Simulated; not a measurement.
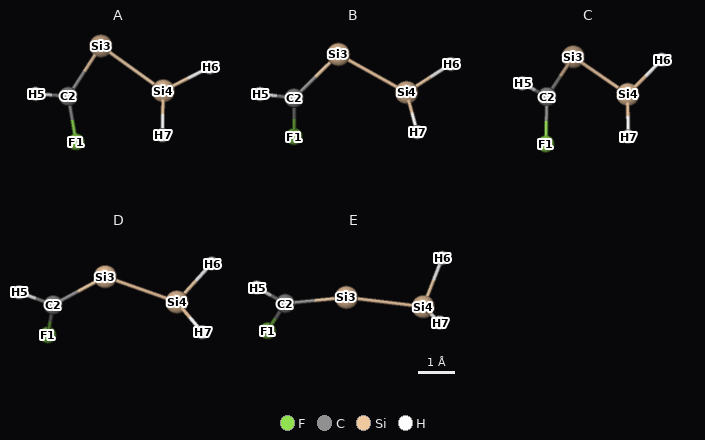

5 geometries from one relaxation of CH₃FSi₂, in shuffled order. Style: ball-and-stick. Shown at a tilt.

Method: RKS PBE0-D4/def2-TZVP. Settings: force threshold 0.005 eV/Å; at most 200 steps.

### Put them in the order of the run, from the start to the converged end.

E, D, B, A, C. They are steps 0, 8, 12, 18, 32, at +14.1 kcal/mol, +8.81 kcal/mol, +6.00 kcal/mol, +2.91 kcal/mol relative to the last. Si3 moves most after the best rigid fit: 1.78 Å. Largest moves by element: Si 1.78 Å, F 1.72 Å, H 1.51 Å, C 0.76 Å. Among the contacts that change: C2–Si4 3.936 → 2.305 Å, C2–Si3 1.771 → 1.822 Å, F1–C2 1.386 → 1.352 Å, Si3–Si4 2.221 → 2.237 Å. Among the angles between lasting bonds that change: C2–Si3–Si4 160.7° → 68.3°, Si3–Si4–H7 104.4° → 135.0°, F1–C2–Si3 121.5° → 130.0°. Groups turn about C2–Si3 by about 60°. Over 28 accepted moves (32 points after the start) the energy falls by 14.1 kcal/mol. Largest force component: 1.7 eV/Å at the start, 0.005 eV/Å at the end. The line search rejected the trial steps at points 2, 13, 19, 27 of the run. Cost: 100 s on 2 threads of Arm Neoverse V1 (shared host).
